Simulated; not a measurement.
# C3H5FGeN2: what the fields show

```xyz
12

C     0.0850    2.9739    0.3349
C     0.3133    3.7254   -1.6301
C    -0.0080    2.3887   -1.7710
F     0.0162    2.8197    1.6578
Ge   -0.6007    0.1356    0.0852
N     0.3685    4.0816   -0.2906
N    -0.1589    1.8913   -0.4692
H     0.5098    4.4582   -2.4225
H    -0.1423    1.7502   -2.6507
H    -1.9283    0.2086    0.8695
H    -0.7397   -0.6516   -1.2345
H     0.5571   -0.3855    0.9631
```

Geometry: PBE-D3(BJ)/def2-SVP.

Method: isolated molecule in a Gaussian basis; Kohn-Sham density functional theory, functional PBE0.

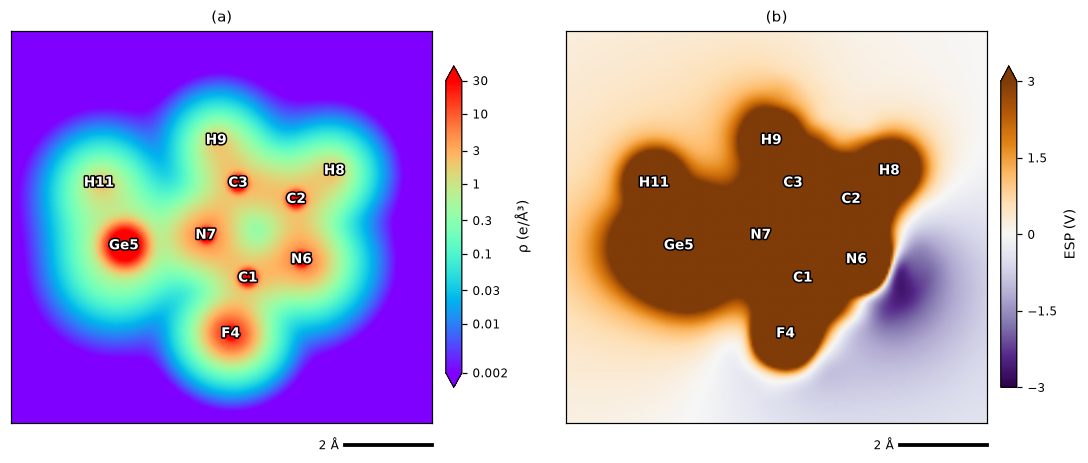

Figure 1. (a) total electron density; (b) electrostatic potential on the plane of atoms C3, C2 and N6.

What do the fields say about this system?

The plane passes through C, F, Ge, N and H nuclei. C–N (1.30 Å): ρ is about 2.7 e/Å³ halfway. C–F (1.33 Å): the density is about 2.4 e/Å³ at the midpoint. C–C (1.38 Å): ρ at the midpoint is about 2.1 e/Å³. Ge–N (1.89 Å): ρ at the midpoint is about 0.85 e/Å³. C–H (1.10 Å): ρ at the midpoint is about 1.9 e/Å³. In this plane, outside the dense part of the molecule, the potential is most negative (−2.7 V) near N6.

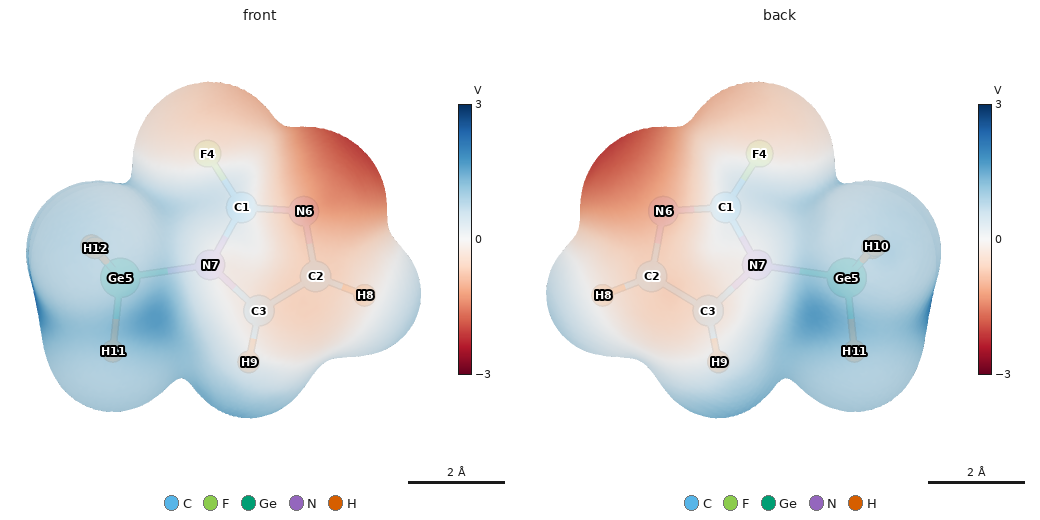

Figure 2. The electrostatic potential painted on the density surface at 0.002 e/bohr³, seen from the front and from behind; the colour scale runs from red (negative) to blue (positive).

Where is the surface potential most negative and most positive?

The most negative region (about −2.0 V, or −46 kcal/mol for a unit charge) lies over N6, the most positive (about +2.1 V, or +48 kcal/mol for a unit charge) over Ge5. N6 is a likely acceptor of a hydrogen bond.

How polar is the molecule by this calculation?

Its dipole moment is 4.49 D.

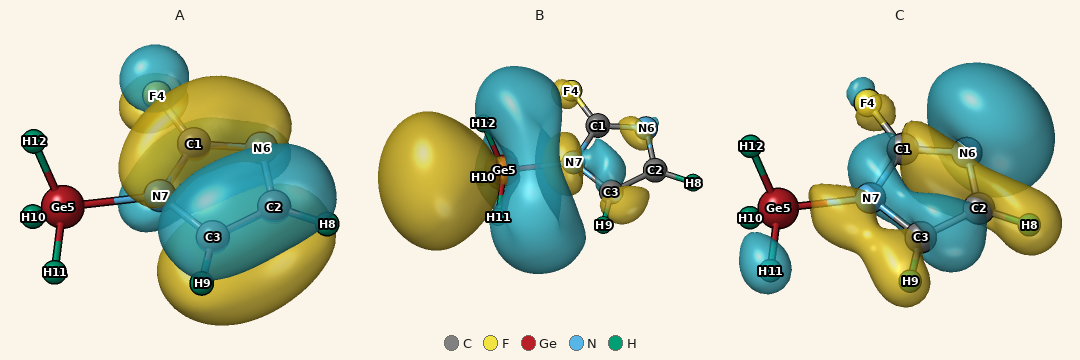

Figure 3. Three frontier orbitals at ±0.06 Å⁻³ᐟ² (yellow and cyan are the two phases), in no order.

Order the three orbitals by energy and name them.

C is the HOMO−1 (−8.27 eV). Its weight (Hirshfeld) is mainly on N6 (about 70 %), C2 (about 10 %) and C1 (about 10 %); largely a lone pair of N6. A is the HOMO (−6.66 eV). Its weight (Hirshfeld) is mainly on C3 (about 30 %), C2 (about 25 %), C1 (about 20 %), N6 (about 5 %), N7 (about 5 %) and F4 (about 5 %). B is the LUMO (−0.30 eV). Its weight (Hirshfeld) is mainly on Ge5 (about 60 %), N7 (about 10 %), H11 (about 10 %), H10 (about 5 %) and H12 (about 5 %).

What is the HOMO–LUMO gap?

6.36 eV between the orbital energies.

Timing: the run behind this (12 atoms in its input) took 6.3 s (wall time) on 2 threads of Intel Xeon 6975P-C (Granite Rapids). The command was `dft run input.yaml --threads 2 --pin off --max-ram 5220MiB --events-out events.jsonl --progress --plain --runs-dir runs`. The host was shared, and the program was a development build.
